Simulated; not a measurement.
# Simulated STM of Cu(111)-(√3×√3)R30°-P, fcc site, part 2 of 3

Wanted: filled- and empty-state images of Cu(111)-(√3×√3)R30°-P, fcc site.

Plane-wave DFT, LDA, built-in PAW (the session's first sound run).

So far, work function, upper face (eV): step 2 (relaxation) 5.56.

## (3) Band densities for the images

This step: plane-wave DFT, LDA, built-in PAW; Tersoff-Hamann images.

In the Tersoff-Hamann model the current follows the density of the states between the Fermi level and the bias, at the tip's place. That density is a faint tail, so the mesh is dense, empty bands are added and converged tightly, and narrow windows give the spectrum.

Contents of input.yaml:

```yaml
crystal:
  lattice:
    - [4.4213289857, 0.0, 0.0]
    - [2.2106644929, 3.8289832201, 0.0]
    - [0.0, 0.0, 25.1939832337]
  atoms:
    - { symbol: Cu, position: [1.7e-09, 0.0, 0.3373821409] }
    - { symbol: Cu, position: [0.3333333333, 0.3333333317, 0.3373821409] }
    - { symbol: Cu, position: [0.666666665, 0.6666666683, 0.3373821409] }
    - { symbol: Cu, position: [0.0, 0.6666666667, 0.42010961] }
    - { symbol: Cu, position: [0.3333333333, 0.0, 0.42010961] }
    - { symbol: Cu, position: [0.6666666667, 0.3333333333, 0.42010961] }
    - { symbol: Cu, position: [0.0025128353, 0.330820498, 0.4985241819] }
    - { symbol: Cu, position: [0.3333333333, 0.669179502, 0.4985241819] }
    - { symbol: Cu, position: [0.6641538314, 0.0, 0.4985241819] }
    - { symbol: Cu, position: [-0.0224746808, 0.0, 0.5780876726] }
    - { symbol: Cu, position: [0.3333333333, 0.3558080142, 0.5780876726] }
    - { symbol: Cu, position: [0.6891413475, 0.6441919858, 0.5780876726] }
    - { symbol: P, position: [0.3333333333, 1.0, 0.6374144244] }
kpoints:
  mp_grid: { grid: [18, 18, 1] }
hamiltonian:
  xc: lda
scf:
  occupations: { method: fermi_dirac, width: 0.05 }
  convergence: { dr2_threshold: 1.0e-09 }
  n_extra_bands: 26
efield:
  axis: 3
  dipole_correction: true
  ramp_position: 0.97
  ramp_width: 0.06
output:
  band_densities:
    - { e_range: [-0.1, 0] }
    - { e_range: [-0.5, 0] }
    - { e_range: [-1.0, 0] }
    - { e_range: [0, 0.1] }
    - { e_range: [0, 0.5] }
    - { e_range: [0, 1.0] }
    - { e_range: [-2.0, -1.8] }
    - { e_range: [-1.8, -1.6] }
    - { e_range: [-1.6, -1.4] }
    - { e_range: [-1.4, -1.2] }
    - { e_range: [-1.2, -1.0] }
    - { e_range: [-1.0, -0.8] }
    - { e_range: [-0.8, -0.6] }
    - { e_range: [-0.6, -0.4] }
    - { e_range: [-0.4, -0.2] }
    - { e_range: [-0.2, 0.0] }
    - { e_range: [0.0, 0.2] }
    - { e_range: [0.2, 0.4] }
    - { e_range: [0.4, 0.6] }
    - { e_range: [0.6, 0.8] }
    - { e_range: [0.8, 1.0] }
    - { e_range: [1.0, 1.2] }
    - { e_range: [1.2, 1.4] }
    - { e_range: [1.4, 1.6] }
    - { e_range: [1.6, 1.8] }
    - { e_range: [1.8, 2.0] }
  band_residual_tolerance: 0.0001
  dos: { projected: true, e_range: [-5, 4] }
  write_potential: true
  write_density: true
  volumetric_format: npy
```

The run is started by

```sh
$ dft run input.yaml --threads 4 --pin off --max-ram 6144MiB --backend cpu --events-out ev --progress --plain --runs-dir out
```

Numbers of over 12 decimals in the logs are rounded to 6 here.

The program printed:

```text
[...]
Crystal: 13 atoms, lattice volume = 426.514 Å³
Basis set: ecut = 420 eV, 8395 PW (Γ)
Bands: 143, of which v1, the nominal top of the filled ones, is band 117 counted from 1 (116 counted from 0)
Symmetry: 6 space group operations
[...]
k-points: 37 of 324 (time reversal used)
[...]
SCF iter   1: F=—  HF=-79390.907164 eV  |F-HF|=—  |Δ(HF+E_count)|=         —  Δρ=1.27e-2  dr2=7.54e-1  ethr=1.77e-3  p=-0.063 e·Å  D=-2.66e-2 V/Å  ΔV_dip=0.67 eV  dr2_dipole=2.33e-1  V_vac-E_F(+/−)=5.61/4.94 eV  ⟨swp⟩=8.0  Hψ=23643  notcnv=0  defer=512
[...]
SCF iter  15: F=-79390.822254 eV  HF=-79390.822254 eV  |F-HF|=1.50e-9  |Δ(HF+E_count)|=  8.73e-11  Δρ=1.91e-7  dr2=1.74e-10  ethr=1.00e-12  p=-0.041 e·Å  D=-1.74e-2 V/Å  ΔV_dip=0.44 eV  dr2_dipole=1.86e-11  V_vac-E_F(+/−)=5.55/5.11 eV  ⟨swp⟩=19.5  Hψ=26613  notcnv=0
SCF 1 converged in 15 iterations: F = -79390.822254 eV  dr2 = 1.74e-10
[...]
SCF converged after 15 iterations
Free energy (F): -79390.822254 eV
[...]
Internal energy: -79390.788004 eV  (E = F + TS)
E sigma→0 (E₀):  -79390.805129 eV
Entropy (-TS):   -0.034250 eV (-2.635 meV/atom)
Fermi energy:    2.413847 eV
Dipole field:    D = -0.017394 V/Å  (p = -0.040998 e·Å, saw-weighted, corrected)
Work function:   Φ+ = 5.5496 eV   Φ− = 5.1114 eV
[...]
--- Band table (eV; the first three rows and the last of 37) ---
  k-point 0: bands = [... 113 lower, 2.4063, 2.4838, 2.4838, 4.7076, 5.6033, 5.6152, 5.6152, 5.9614, ... 22 higher]
  k-point 1: bands = [... 113 lower, 2.3514, 2.4725, 2.4928, 4.6912, 4.8756, 5.2161, 5.4656, 5.9087, ... 22 higher]
  k-point 2: bands = [... 113 lower, 2.1679, 2.4387, 2.6086, 3.9570, 4.5232, 4.8772, 4.9578, 5.4674, ... 22 higher]
  k-point 36: bands = [... 113 lower, 0.7832, 0.7921, 1.2470, 1.2470, 1.7764, 2.9985, 2.9985, 3.9425, ... 22 higher]
--- Band densities, each state counted as filled ---
  window                                       electrons  max residual (eV)  cut levels
  e_range: [-0.1, 0]                            0.376543             2.9e-6           0
  e_range: [-0.5, 0]                            2.709877             2.9e-6           0
  e_range: [-1, 0]                              5.191358             2.9e-6           0
  e_range: [0, 0.1]                             0.290123             9.4e-6           0
  e_range: [0, 0.5]                             2.641975             1.5e-5           0
  e_range: [0, 1]                               4.370370             2.6e-5           0
  e_range: [-2, -1.8]                           8.876543             1.1e-6           0
  e_range: [-1.8, -1.6]                         9.777778             1.2e-6           0
  e_range: [-1.6, -1.4]                         3.111111             2.2e-6           0
  e_range: [-1.4, -1.2]                         1.703704             1.9e-6           0
  e_range: [-1.2, -1]                           1.043210             1.1e-6           0
  e_range: [-1, -0.8]                           0.932099             2.4e-6           0
  e_range: [-0.8, -0.6]                         1.253086             1.8e-6           0
  e_range: [-0.6, -0.4]                         1.037037             2.4e-6           0
  e_range: [-0.4, -0.2]                         0.888889             2.3e-6           0
  e_range: [-0.2, 0]                            1.080247             2.9e-6           0
  e_range: [0, 0.2]                             0.882716             1.2e-5           0
  e_range: [0.2, 0.4]                           1.314815             1.5e-5           0
  e_range: [0.4, 0.6]                           0.746914             2.1e-5           0
  e_range: [0.6, 0.8]                           0.777778             2.6e-5           0
  e_range: [0.8, 1]                             0.648148             1.5e-5           0
  e_range: [1, 1.2]                             0.777778             1.4e-5           0
  e_range: [1.2, 1.4]                           0.462963             1.2e-5           0
  e_range: [1.4, 1.6]                           1.253086             8.0e-6           0
  e_range: [1.6, 1.8]                           0.851852             8.0e-6           0
  e_range: [1.8, 2]                             0.444444             5.2e-6           0
```

Elapsed: 76 s, on 4 threads of Intel Xeon at 2.60GHz (Ice Lake), shared host; peak memory 3.1 GiB; 4.9 min of CPU time.

The column dr2 measures how far the density is from self-consistency, as an energy; F and HF (Harris–Foulkes) agree once it is small.

This step gave:

* energy at zero smearing: -79390.8051 eV
* work function, upper face: 5.550 eV
* work function, lower face: 5.111 eV
* dipole along the normal: -0.04100 e·Å
* decay constant at -0.1 V: 1.254 Å⁻¹
* decay constant at -0.5 V: 1.296 Å⁻¹
* decay constant at -1 V: 1.325 Å⁻¹
* decay constant at +0.1 V: 1.196 Å⁻¹
* decay constant at +0.5 V: 1.252 Å⁻¹
* decay constant at +1 V: 1.252 Å⁻¹
* step between the vacuum levels: 0.4382 eV

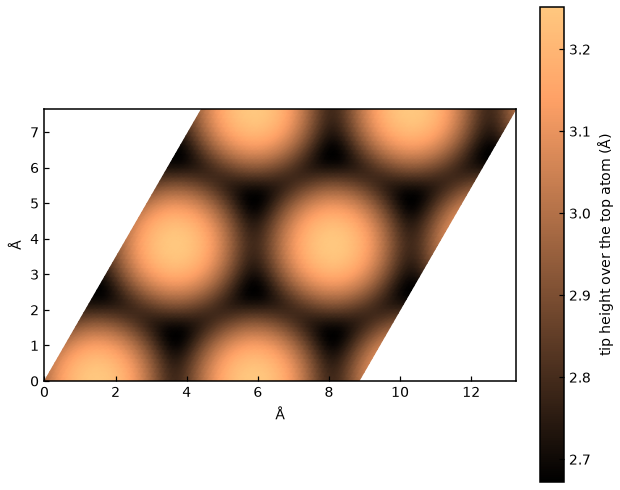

Tip height over the top atom over a1 and a2. Constant current at the density 7.693e-06 e/Å^3, sample bias +0.1 V. The cell is repeated, with its origin at the lower left corner.

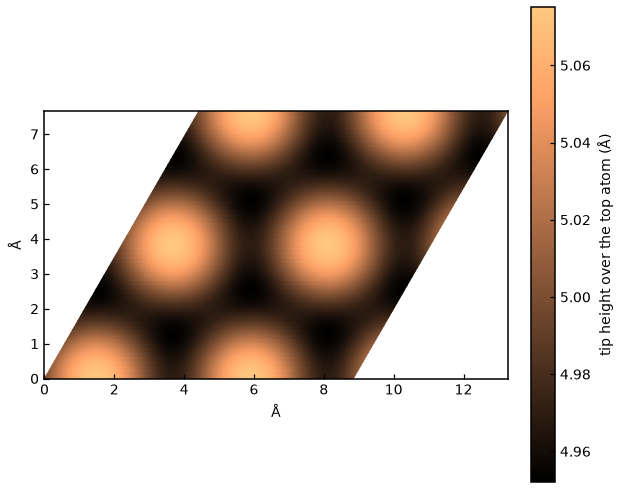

Tip height over the top atom over a1 and a2. Constant current at the density 6.428e-08 e/Å^3, sample bias +0.1 V. The cell is repeated, with its origin at the lower left corner.

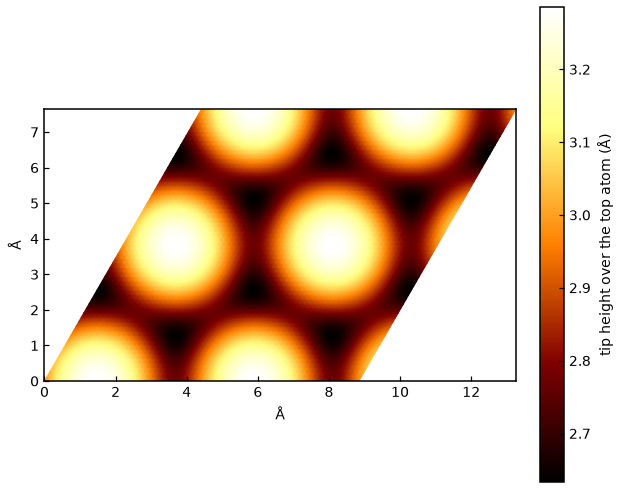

Tip height over the top atom over a1 and a2. Constant current at the density 5.642e-05 e/Å^3, sample bias -0.5 V. The cell is repeated, with its origin at the lower left corner.

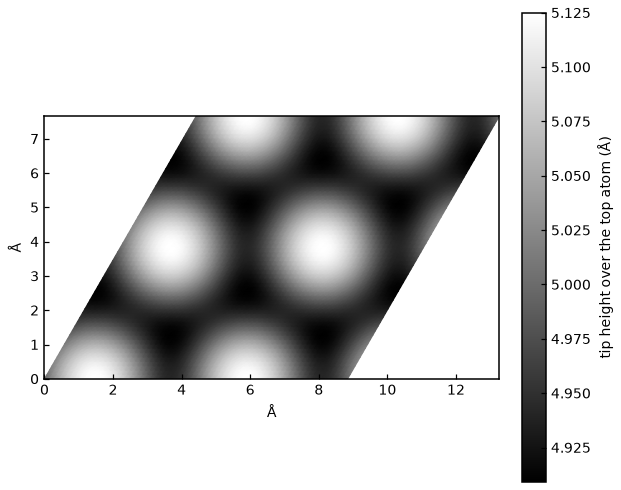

Tip height over the top atom over a1 and a2. Constant current at the density 4.221e-07 e/Å^3, sample bias -1 V. The cell is repeated, with its origin at the lower left corner.

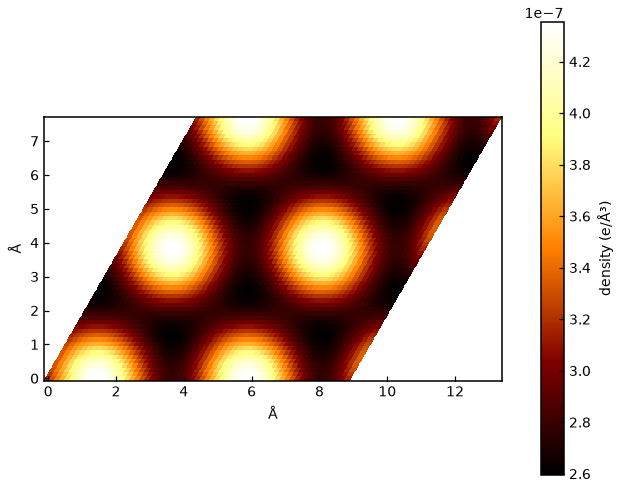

Density over a1 and a2. Constant height 5 Å over the top atom, sample bias -0.5 V. The cell is repeated, with its origin at the lower left corner.

Table of local density of states 4 A over the top atom by energy, zero at the Fermi level; values in e/(Å³ eV):

```tsv
energy (eV)	mean over the cell	over P (atom 13)	over Cu (atom 10)
-1.90	1.7e-6	4.1e-6	1.6e-6
-1.70	1.6e-6	3.1e-6	1.5e-6
-1.50	1.3e-6	2.9e-6	1.3e-6
-1.30	2.3e-6	5.6e-6	2.2e-6
-1.10	3.1e-6	5.2e-6	3.0e-6
-0.90	3.1e-6	5.4e-6	3.1e-6
-0.70	4.8e-6	1.0e-5	4.6e-6
-0.50	2.6e-6	4.9e-6	2.6e-6
-0.30	1.4e-5	2.3e-5	1.4e-5
-0.10	5.0e-6	9.2e-6	5.0e-6
-0.05	4.8e-6	7.8e-6	4.8e-6
0.05	7.0e-6	1.0e-5	7.0e-6
0.10	1.2e-5	1.9e-5	1.2e-5
0.30	1.5e-5	2.9e-5	1.5e-5
0.50	4.7e-6	7.2e-6	4.7e-6
0.70	5.8e-6	9.6e-6	5.8e-6
0.90	5.4e-6	1.2e-5	5.3e-6
1.10	8.2e-6	1.3e-5	8.2e-6
1.30	6.5e-6	1.1e-5	6.4e-6
1.50	1.3e-5	2.2e-5	1.2e-5
1.70	8.4e-6	1.3e-5	8.4e-6
1.90	4.2e-6	4.9e-6	4.3e-6
```

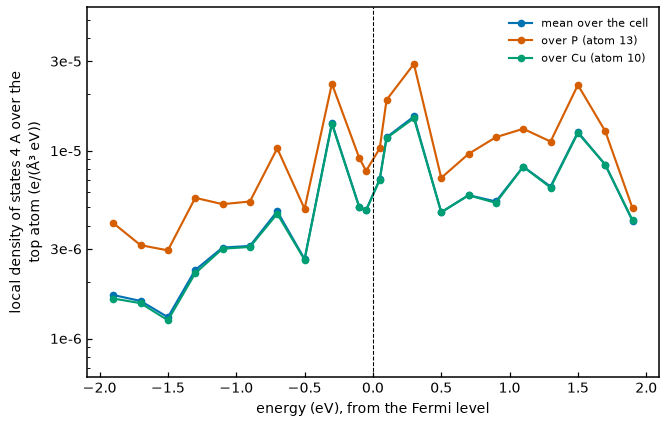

Local density of states 4 A over the top atom against energy.

States from 0 to 0.1 eV. Planar mean of the window's density against height over the top atom:

```tsv
height over the top atom (Å)	planar mean of the window's density (e/Å³)
1.50	3.1e-4
1.75	1.7e-4
2.00	8.9e-5
2.25	4.8e-5
2.50	2.6e-5
2.75	1.4e-5
3.00	7.7e-6
3.25	4.2e-6
3.50	2.3e-6
3.75	1.3e-6
4.00	7.0e-7
4.25	3.9e-7
4.50	2.1e-7
4.75	1.2e-7
5.00	6.4e-8
5.25	3.5e-8
5.50	1.9e-8
5.75	1.1e-8
6.00	5.8e-9
6.25	3.2e-9
6.50	1.7e-9
6.75	9.5e-10
7.00	5.1e-10
7.25	2.7e-10
```

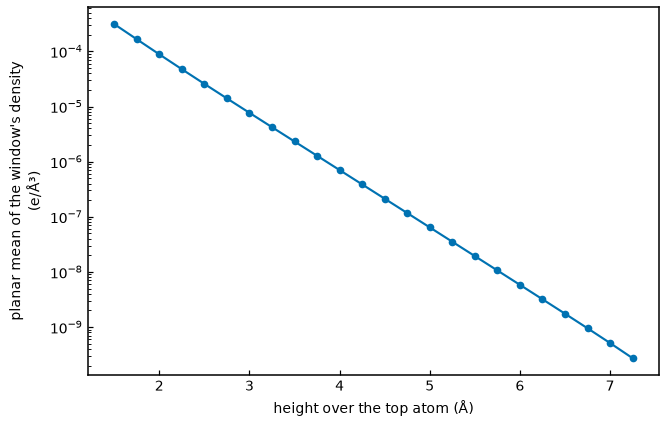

Planar mean of the window's density against height over the top atom.

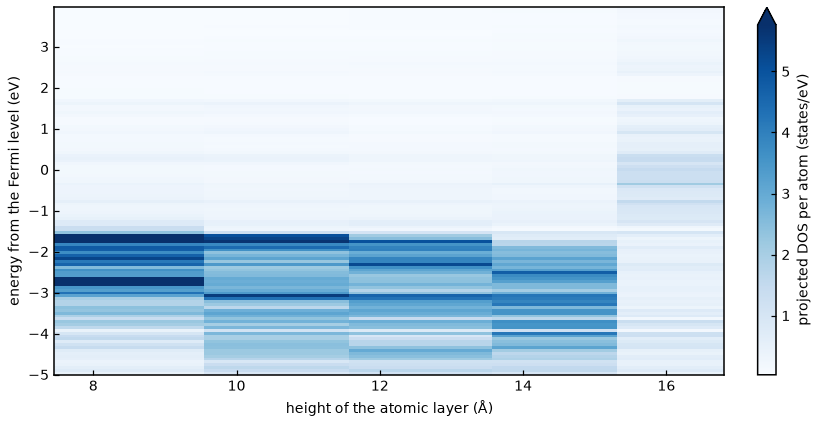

Projected DOS per atom over height of the atomic layer and energy from the Fermi level. Layers: Cu3 Cu3 Cu3 Cu3 P from below.

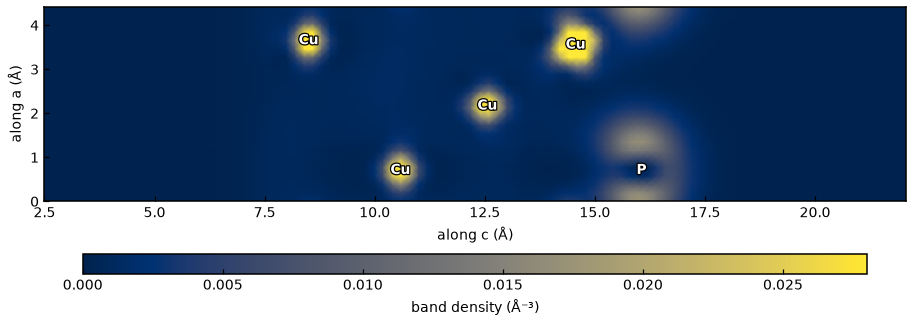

Band density in the ca plane at fractional y = 0.000, with atoms of Cu and P within 0.2 Å of it. The map starts off the cell's origin, so that atoms lie inside it. The far vacuum is left out of the map.

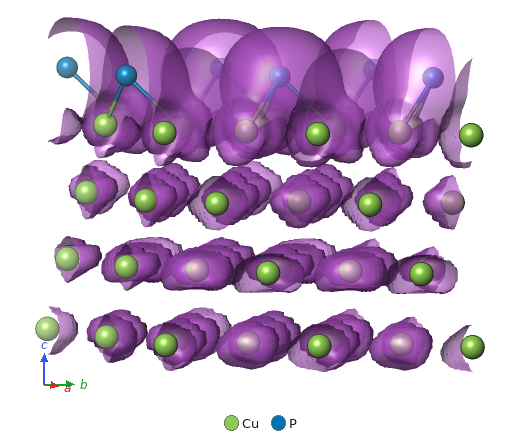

Surface of band density = 0.0014 Å⁻³, which holds about 70 % of the integral of its size. 2×2×1 cells are drawn. Bonds to atoms that aren't drawn are left out.

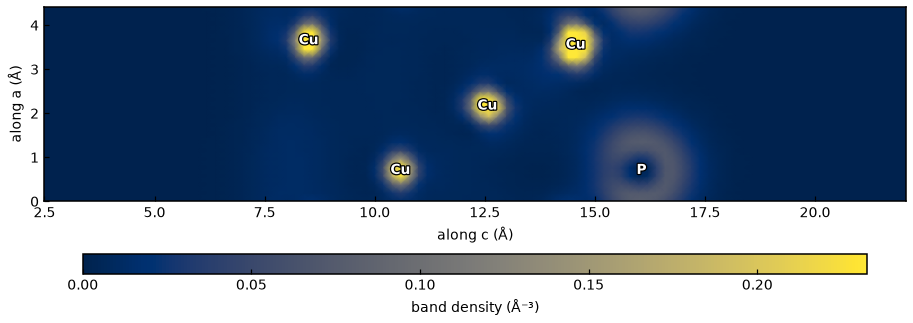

Band density in the ca plane at fractional y = 0.000, with atoms of Cu and P within 0.2 Å of it. The map starts off the cell's origin, so that atoms lie inside it. The far vacuum is left out of the map.

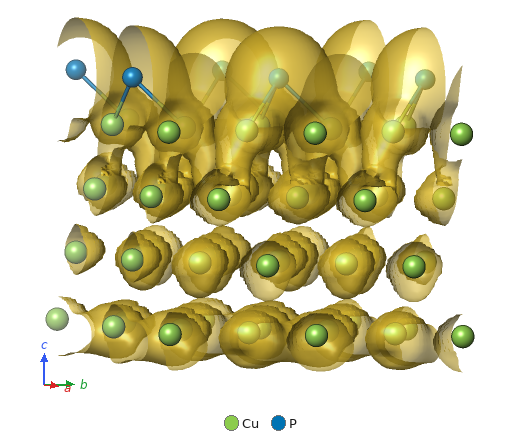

Surface of band density = 0.01 Å⁻³, which holds about 70 % of the integral of its size. 2×2×1 cells are drawn. Bonds to atoms that aren't drawn are left out.

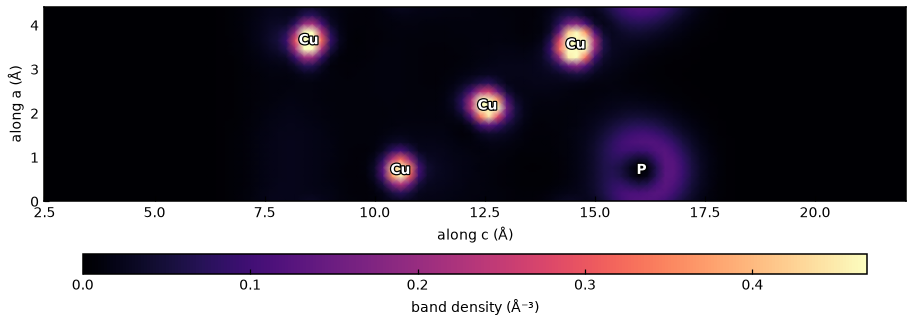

Band density in the ca plane at fractional y = 0.000, with atoms of Cu and P within 0.2 Å of it. The map starts off the cell's origin, so that atoms lie inside it. The far vacuum is left out of the map.

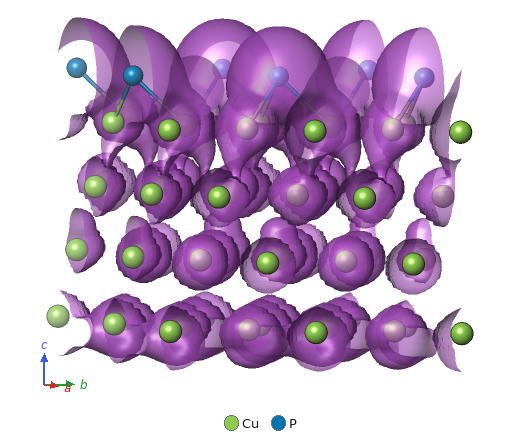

Surface of band density = 0.02 Å⁻³, which holds about 70 % of the integral of its size. 2×2×1 cells are drawn. Bonds to atoms that aren't drawn are left out.

By hand: a state at energy E under a flat barrier decays with κ = 0.512 √(barrier in eV) Å⁻¹. For the window at +0.1 V the mean barrier is 5.55 − (+0.05) = 5.50 eV, so κ = 1.20 Å⁻¹ for states at the zone centre; the fit gives 1.20 Å⁻¹. The two agree.

Over the biases and setpoints the corrugation runs from 0.12 to 0.72 Å.

(Part 2 of 3 ends here.)

[Logs are printed without paths, hosts, clocks, repeated set-up lines and the standing remarks that a program may print on its own settings, such as how far it seeks lower states.]

[Hosts, paths, dates, database ids (printed as entryN), source tags and the programs' standing remarks are cut or masked in the printed files.]
